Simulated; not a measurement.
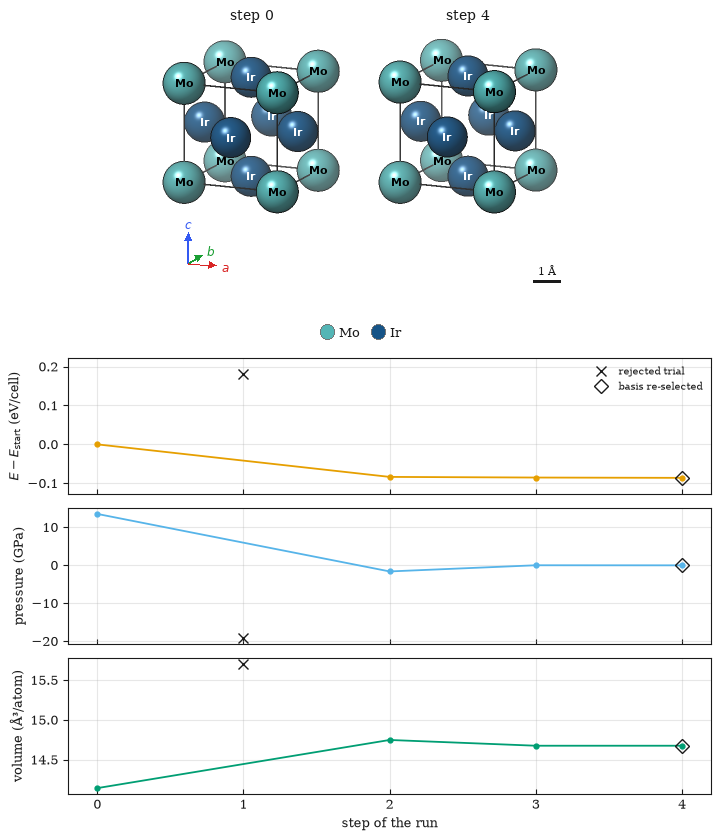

First and last geometry of a relaxation of solid MoIr3 (built on the Cu3Au (L1_2)_221 type) (coarse preliminary run), with the history of the run. Style: spheres-only. Shown: the cell of the calculation, slightly off an axis.

Case: Cu3Au (L1_2) type (Pm-3m, No. 221).

Method: DFT PBE, scalar-relativistic, plane waves, PAW. Settings: plane-wave cutoff 420 eV; k-point mesh 4 × 4 × 4; occupations gaussian; smearing width 0.1 eV; no spin polarisation; cell and atoms relaxed; force threshold 0.04 eV/Å; at most 70 steps.

Read the history and describe the run.

It converged. After 2 accepted moves (4 points after the start) the energy has fallen by 86.2 meV per cell of the calculation. All forces vanish by symmetry, so only the cell relaxes. Pressure: 13.49 GPa at the start and −0.04 GPa at the end. The line search rejected the trial step at point 1 of the run. The SCF was repeated once at an unchanged geometry on a basis and grid sized afresh for the cell, which shifted the energy by 0.8 meV per cell of the calculation at most. No atom moves by more than 0.005 Å relative to the cell. The drawn cell changes as follows: a = b = c 3.839 → 3.886 Å (+1.2 %); the volume changes by +3.8 %. Some distances before and after: Ir–Mo 2.714 → 2.748 Å, Ir–Ir 2.714 → 2.748 Å. The space group stays Pm-3m (No. 221).

Limits of the set-up: the k-point mesh is coarse for a cell with partly filled bands.

Timing: the PBE cell relaxation behind this (4 atoms in its input) took 6.8 s on one thread of Arm Neoverse V2, with a peak memory of 0.3 GiB. Launch command: `dft run input.yaml --threads 1 --pin off --max-ram 2560MiB --backend cpu --events-out ev --progress --plain --runs-dir out`. The host was shared, and the program was a development build.
